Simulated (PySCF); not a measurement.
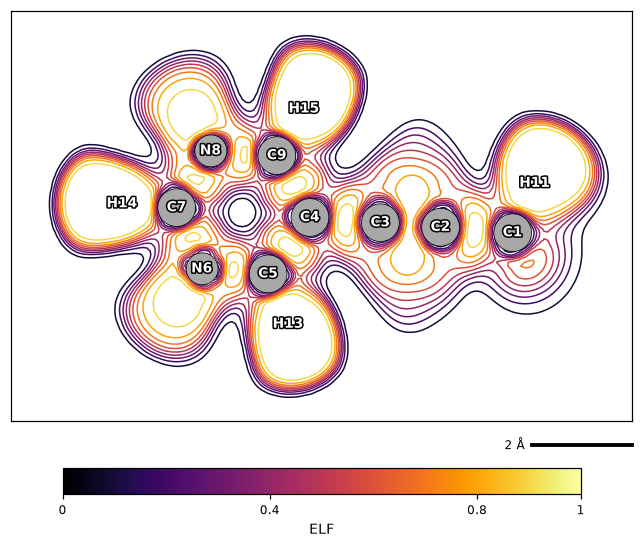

Figure. C₇H₆N₂ (SMILES CC#Cc1cncnc1). ELF on the plane of atoms N6, C5 and H13. Grey discs cover the atomic cores.

Geometry: GFN2-xTB.

These are results of PySCF, PBE0/pcSseg-1, SCF density, gas phase, non-relativistic, not measurements.

Input

```
{"job": {"kind": "nmr", "xc": "PBE0", "basis": "pcSseg-1"}, "charge": 0, "multiplicity": 1}
C     -3.465846     0.142064    -0.095335
C     -2.025250     0.084446    -0.058444
C     -0.823074     0.036192    -0.024289
C      0.584312    -0.021760     0.014272
C      1.285271    -1.231848    -0.047185
N      2.603278    -1.283069    -0.012521
C      3.246229    -0.132500     0.084032
N      2.696822     1.067570     0.152506
C      1.379088     1.125784     0.118137
H     -3.878320    -0.319285     0.802068
H     -3.798633     1.178359    -0.146553
H     -3.836947    -0.394394    -0.968476
H      0.765487    -2.178383    -0.125835
H      4.326925    -0.177349     0.110254
H      0.936244     2.112163     0.175458
```

Run with:

```sh
OMP_NUM_THREADS=1 python probes_run.py task.json out
```

Question: Interpret the plot.

Answer:
- The plane passes through C, N and H nuclei.
- C–C (1.20 Å): the ELF peaks at about 0.85 between the atoms: a short, multiple covalent bond.
- C–N (1.32 Å): the ELF peaks at about 0.95 between the atoms; a covalent bond.
- C–H (1.08 Å): the ELF climbs to about 1 towards the hydrogen, as it does in any bond to H (an ordinary covalent bond to hydrogen).
- The ELF also peaks beside N6 and N8, away from the bonds: lone-pair regions.

The PBE0/pcSseg-1 NMR shielding run behind this (15 atoms in its input) took 25 s of wall time on one thread of AMD EPYC 9R14, with a peak memory of 0.77 GiB. The host was shared with other jobs, which can slow a run.
